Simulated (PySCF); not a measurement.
```yaml
atoms:
  - { symbol: Br, position_ang: [0.5871, 2.4434, -0.1318] }
  - { symbol: C, position_ang: [0.1931, 0.5995, -0.0315] }
  - { symbol: C, position_ang: [-1.1272, 0.0933, -0.0824] }
  - { symbol: N, position_ang: [-1.2735, -1.1945, -0.0039] }
  - { symbol: Se, position_ang: [0.2945, -2.0173, 0.1538] }
  - { symbol: C, position_ang: [1.1361, -0.3809, 0.0964] }
  - { symbol: H, position_ang: [-2.0013, 0.7168, -0.1816] }
  - { symbol: H, position_ang: [2.2004, -0.2509, 0.1565] }
```

Geometry: GFN2-xTB.

Computed with PBE0/def2-SVPD, SCF density, gas phase (PySCF).

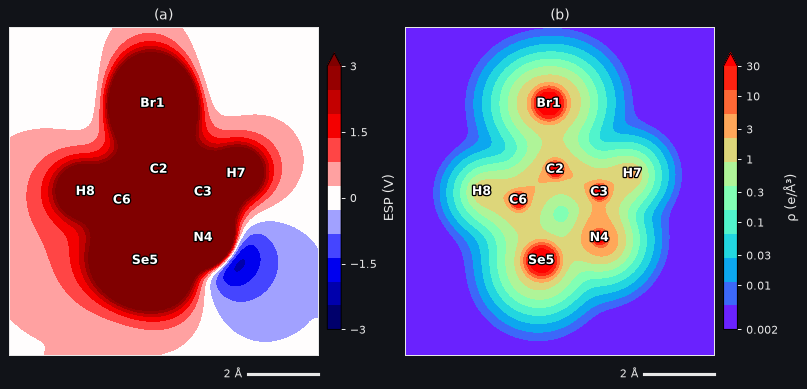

C₃H₂BrNSe (SMILES Brc1cn[se]c1). (a) electrostatic potential; (b) electron density on the molecular plane.

**Describe what can be read from this map.**

- The plane passes through Br, C, N, Se and H nuclei.
- C–N (1.30 Å): ρ at the midpoint is about 2.6 e/Å³.
- C–C (1.37 Å): ρ is about 2.1 e/Å³ halfway.
- Se–N (1.78 Å): the density is about 1.3 e/Å³ at the midpoint.
- C–Se (1.84 Å): ρ at the midpoint is about 1.2 e/Å³.
- C–Br (1.89 Å): ρ at the midpoint is about 1.1 e/Å³.
- Outside the dense part of the molecule the potential is most negative (−2.0 V) near N4.

Time and hardware: the TDDFT PBE0/def2-SVPD run behind this (8 atoms in its input) needed 73 s on one thread of Intel Xeon at 2.5 GHz, with a peak memory of 0.74 GiB. The host was shared with other jobs, which can slow a run.
